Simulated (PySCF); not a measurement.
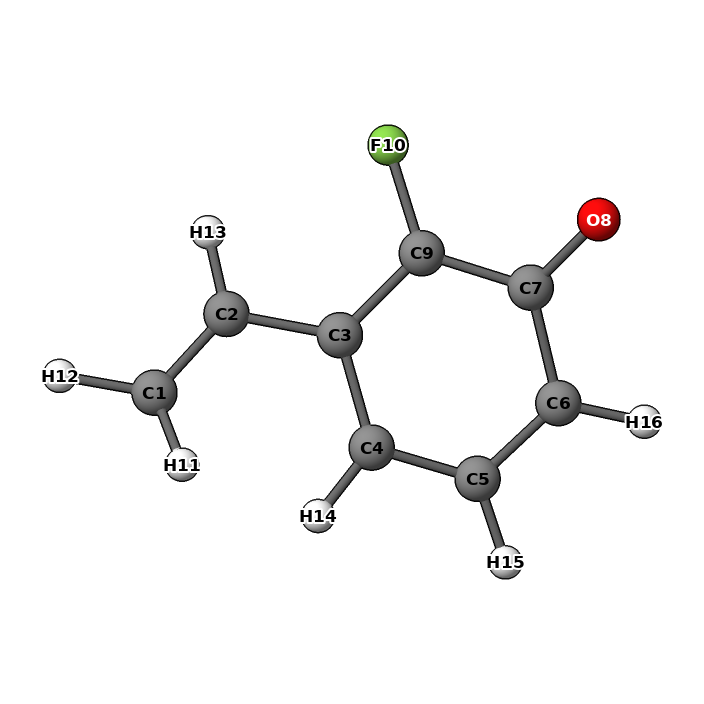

The questions are on isotropic NMR shieldings of the H atoms. State: charge −1, singlet. Geometry: a frame of a GFN2-xTB molecular-dynamics simulation, not a minimum. Level of theory: GIAO PBE0/pcSseg-1 NMR shielding, non-relativistic, gas phase (PySCF 2.14.0).

Give the isotropic NMR shieldings of the H atoms atom by atom.

| atom | σ (ppm) |
| --- | --- |
| H11 | 25.94 |
| H12 | 26.36 |
| H13 | 25.19 |
| H14 | 26.29 |
| H15 | 25.51 |
| H16 | 25.64 |

Time and hardware: the PBE0/pcSseg-1 NMR shielding run behind this (16 atoms in its input) needed 83 s of wall time on one thread (processor not recorded).
